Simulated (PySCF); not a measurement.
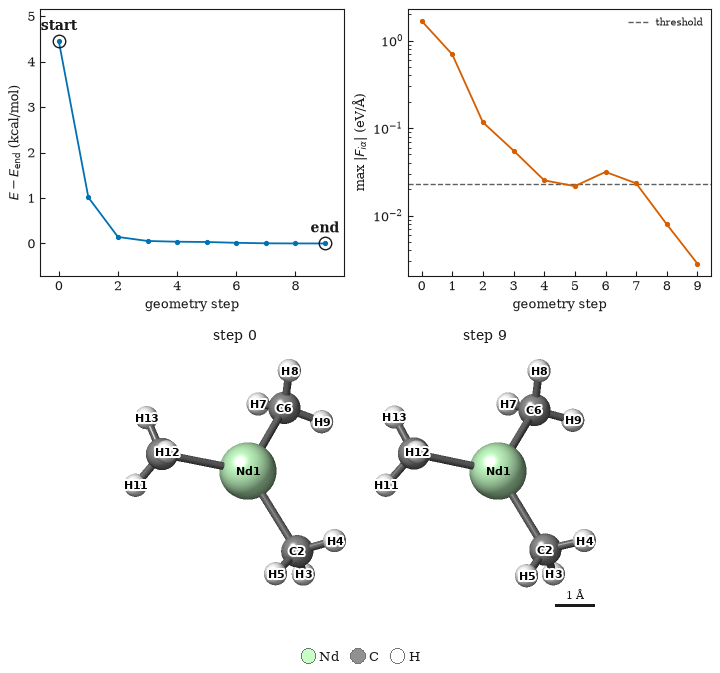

First and last geometry of a relaxation of C3H9Nd, with the history of the run. A ball-and-stick model, seen at a tilt.

Theory: RKS PBE, Nd lcecp-1-SVP with ECP49, C def2-SVP, H def2-SVP; non-relativistic Hamiltonian with scalar-relativistic core potentials; density fitting in PySCF 2.14.0. (symmetry kept (C3h))

### Did the run converge, and what did it change?

It converged. Over 9 geometry steps the energy falls by 4.45 kcal/mol. The largest force component goes from 1.7 to 0.0028 eV/Å. The largest moves after the best rigid fit, 0.065 Å, are those of C atoms. By element the largest moves are C 0.065 Å, H 0.061 Å. Nd stays in place. Some distances before and after: C–Nd 2.510 → 2.452 Å, C–H 1.090 → 1.118 Å. Among the angles between lasting bonds that change: Nd–C–H 109.5° → 116.3°, H–C–H 109.5° → 104.5°, H–C–H 109.5° → 106.1°.

| step | E − E(0), kcal/mol | largest force component, eV/Å |
| --- | --- | --- |
| 0 | 0.00 | 1.6797 |
| 1 | -3.44 | 0.6958 |
| 2 | -4.31 | 0.1164 |
| 3 | -4.40 | 0.0554 |
| 4 | -4.41 | 0.0253 |
| 5 | -4.42 | 0.0217 |
| 6 | -4.44 | 0.0316 |
| 7 | -4.45 | 0.0234 |
| 8 | -4.45 | 0.0079 |
| 9 | -4.45 | 0.0028 |

Cost: the PySCF run behind this (13 atoms in its input) took 47 s on 2 threads of Arm Neoverse V2. The host was shared with other jobs.
